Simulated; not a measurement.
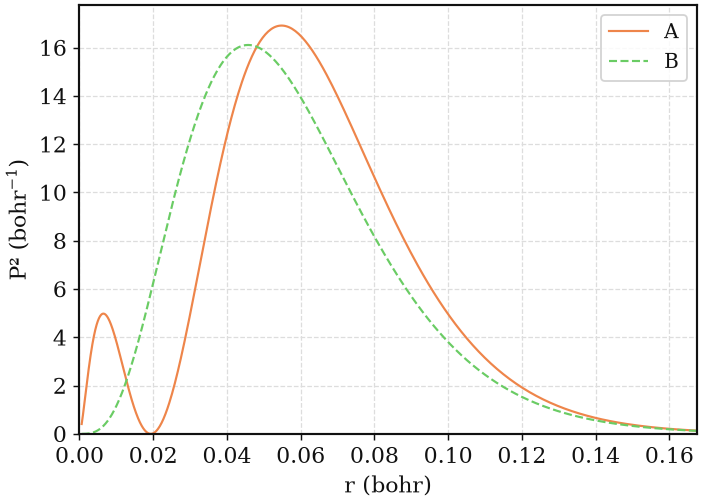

System: the Po⁷⁴⁺ ion, configuration [Ne]. Level of theory: scalar-relativistic Kohn-Sham, r2SCAN, spin-unpolarised, spherical densities, finite nucleus. Computed with the in-house radial solver.

```
Z 84
configuration [Ne] 3s0 3p0 3d0
relativity scalar-relativistic
functional r2scan,r2scan
spin unpolarised
nucleus finite rms 5.5628 fm
c 137.035999084
```

The plot shows the radial probability densities P² of 2p and 2s.

**Which curve belongs to which orbital?**

A is 2s; B is 2p. 2p: outer maximum at 0.0457 bohr, ⟨r⟩ = 0.0585 bohr, 0 nodes, eigenvalue −21.22 keV; 2s: outer maximum at 0.0548 bohr, ⟨r⟩ = 0.0644 bohr, 1 node, eigenvalue −23.66 keV.

Cost: the run behind this took 0.06 s of wall time on one thread (processor not recorded).
